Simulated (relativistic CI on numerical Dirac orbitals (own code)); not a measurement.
Relativistic CI calculation for Re⁴⁺

System: Re⁴⁺.
Method: Dirac-Coulomb-Breit CI, KLI orbitals optimised for each configuration, model QED (radiative potential, 1s self-energy scaled to tabulated hydrogen-like ionisation energies), valence Slater integrals scaled by 0.7, multiplet model of core-to-valence dipole absorption in a parametric crystal field (relativistic CI on numerical Dirac orbitals, in-house).

**Input file**
```
atom Re  Z=75  charge=4  electrons=71
nucleus A=187  rms_radius_fm=5.3698
hamiltonian dirac-coulomb  breit=on  qed=on  c_scale=1
orbitals kli  potential=per-configuration
slater_scale 0.7
correlation none
mixing on
configurations
  [Xe] 4f14 5d3
  [He] 2s2 2p5 3s2 3p6 3d10 4s2 4p6 4d10 4f14 5s2 5p6 5d4
end
absorption L2,3 T=300 lorentz=3.0 gauss=1
crystal_field D4h 10Dq=31100 Ds=2750 Dt=-620
```

Hardware: 1 CPU thread, shared host.

The program writes its results to a structured record and prints no log; tables and figures of this report are taken from that record.

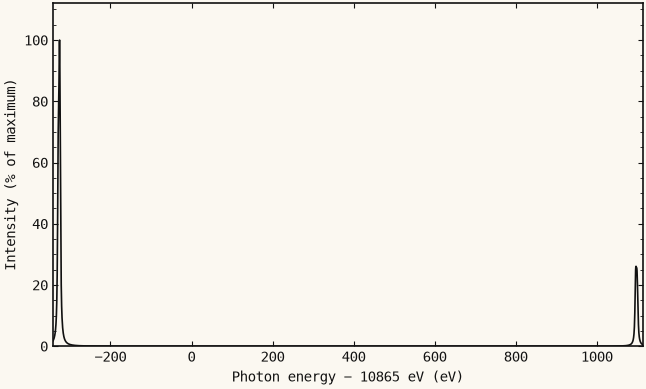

Fig. 1: L₂,₃ X-ray absorption of Re⁴⁺ (rhenium, Z = 75), [Xe] 4f¹⁴ 5d³, in a field of D4h symmetry with 10Dq = 31,100, Ds = 2,750, Dt = −620 cm⁻¹. Multiplet model: relativistic Dirac–Coulomb–Breit theory, one configuration a step, Slater integrals scaled by 0.7, 300 K, Voigt broadening (Lorentzian 3 eV, Gaussian 1 eV full widths), computed with a radial Dirac CI code. The main maxima lie at 10539.3 eV (100) and 11961.5 eV (26), heights in % of the largest; the centroid is at 10865.5 eV. The lower edge holds 0.77 of the intensity (branching ratio, edges parted at 11254 eV), and the core spin-orbit splitting of the orbitals is 1450 eV. The ground state has S = 1.31.

**Key numbers**

- outcome: converged
- CPU time: 1.7 s

**Notes**

Caveats: free-ion energies, so absolute edge positions are off by a few eV from solids.
